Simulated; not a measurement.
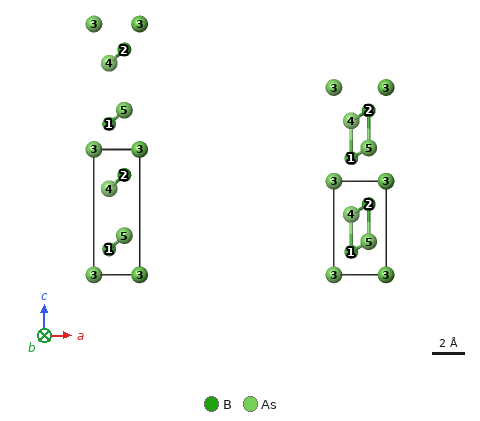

Two geometries of solid B2As3 (built on the A-type sesquioxide_164 type) (coarse preliminary run), drawn at one scale. One is the start of a relaxation, the other its converged end. Style: ball-and-stick. Shown: the cell of the calculation, repeated 1 × 1 × 2 with one cell outlined, along the b axis.

Method: DFT PBE, scalar-relativistic, plane waves, PAW. Settings: plane-wave cutoff 420 eV; k-point mesh 6 × 6 × 4; occupations gaussian; smearing width 0.1 eV; no spin polarisation; cell and atoms relaxed; force threshold 0.04 eV/Å; at most 70 steps.

> Which of the two is the end point?

The left one is the relaxed one. Case: A-type sesquioxide type (P-3m1, No. 164). The largest moves relative to the cell, 0.33 Å, are those of B1, B2, As4 and As5. As4 goes along +c. Largest moves by element: As 0.33 Å, B 0.33 Å. The drawn cell changes as follows: a = b 3.796 → 3.326 Å (−12.4 %), c 5.905 → 7.906 Å (+33.9 %); the volume changes by +2.8 %. Some distances before and after: B1–As4 2.362 → 3.826 Å, As4–As5 2.781 → 3.527 Å, As3–As3 3.796 → 3.326 Å, B1–As5 2.286 → 2.107 Å. Near contacts open: B1–As4 (2.36 → 3.83 Å), B2–As5 (2.36 → 3.83 Å). Bond angles that change, for instance: B1–As5–B1 112.3° → 104.2°, As5–B1–As5 112.3° → 104.2°. The space group stays P-3m1 (No. 164). After 14 accepted moves (16 points after the start) the energy has fallen by 480 meV per atom. The largest force component goes from 0.72 to 0.011 eV/Å. Pressure: 0.53 GPa at the start and 0.07 GPa at the end. At 2 points the geometry stayed and the basis and grid were re-selected for the new cell (energy shift of 23.2 meV per atom at most each time). Cost: 31 s on 1 thread of Intel(R) Xeon(R) 6975P-C (Granite Rapids) (shared host), peak memory 0.41 GiB.
